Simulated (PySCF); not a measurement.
Cd³³⁺: atomic calculation

- system: Cd³³⁺, configuration 1s2 2s2 2p6 3s2 3p3, multiplicity 4.
- method: unrestricted HF, even-tempered 18s12p4d4f, spin-free X2C-1e, Gaussian nucleus (PySCF)

**Input file**
```python
from pyscf import gto, scf, dft, mp, cc
mol = gto.M(atom="Cd 0 0 0", charge=33, spin=3, symmetry="D2h",
            basis=gto.etbs([(0, 18, 5.3, 2.5), (1, 12, 6.9, 2.5), (2, 4, 29, 2.7), (3, 4, 43, 2.7)]),
            nucmod="G")
mf = scf.UHF(mol).sfx2c1e()
mf.irrep_nelec = {'Ag': (3, 3), 'B1u': (2, 1), 'B2u': (2, 1), 'B3u': (2, 1)}
mf.kernel()
```

The script is an equivalent of what the driver set up; the driver started from orbitals of its own, so the log can be shorter than this script's would be, and it computed the properties (radii, ⟨L²⟩, response) afterwards. It held the occupations shell by shell, which the script's counts by irreducible representation don't always enforce.

Hardware: 1 CPU thread, shared host.

**The program's output (extracts)**
```
damping factor = 0
level_shift factor = 0
DIIS = <class 'pyscf.scf.diis.CDIIS'>
diis_start_cycle = 1
diis_space = 10
diis_damp = 0
SCF conv_tol = 1e-09
SCF conv_tol_grad = None
number electrons alpha = 9  beta = 6
cycle= 1 E= -4737.40546133226  delta_E= -5.46e-12  |g|= 9.41e-07  |ddm|= 2.03e-06
converged SCF energy = -4737.40546133226  <S^2> = 3.7500784  2S+1 = 4.0000392
```

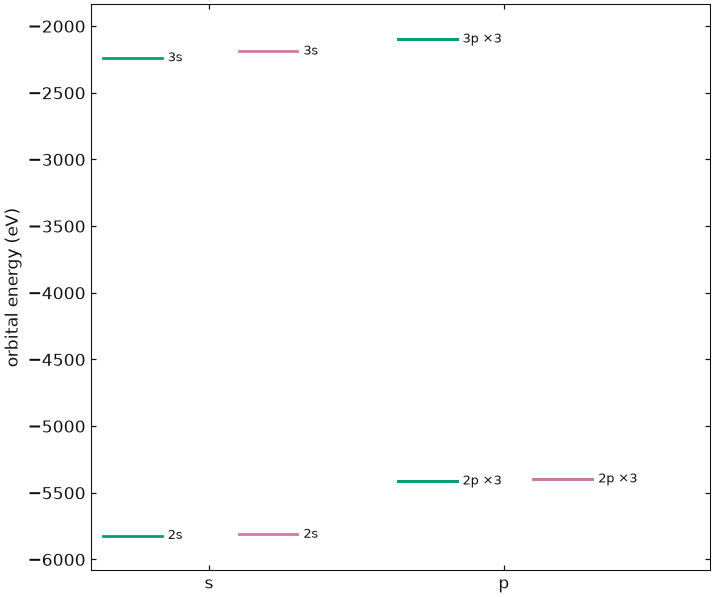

Fig. 1: Orbital energies of the mean field, from the top down to −5821 eV, by angular momentum, α spin at the left of each column and β at the right; ×n counts the orbitals under one label. The highest filled orbital is 3p α at −2098 eV, the lowest empty one p β at −2004 eV.

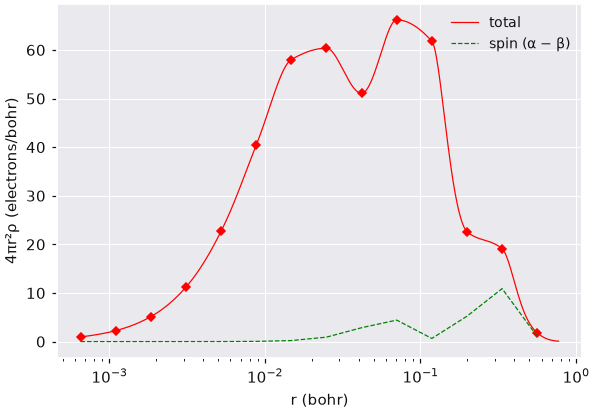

Fig. 2: Spherically averaged radial density 4πr²ρ of the mean field and its spin part; markers are the stored points, which are sparse, and the line is a monotone interpolation between them. The largest stored value is 66.2 electrons/bohr at r = 0.070 bohr. Root-mean-square radii of the shells: 1s 0.0348, 2p 0.124, 2s 0.140, 3p 0.334, 3s 0.341 bohr.

**Key numbers**

```tsv
quantity	value
outcome	converged
total energy	−4737.4055 hartree
⟨S²⟩	3.750
SCF iterations	1
CPU time	2.9 s (integrals apart)
```

**Remarks**

Radii and densities are those of the two-component orbitals, without the picture-change correction, so the innermost s shells come out slightly too small (about 1 % for 1s near Z = 40, more for heavier atoms).
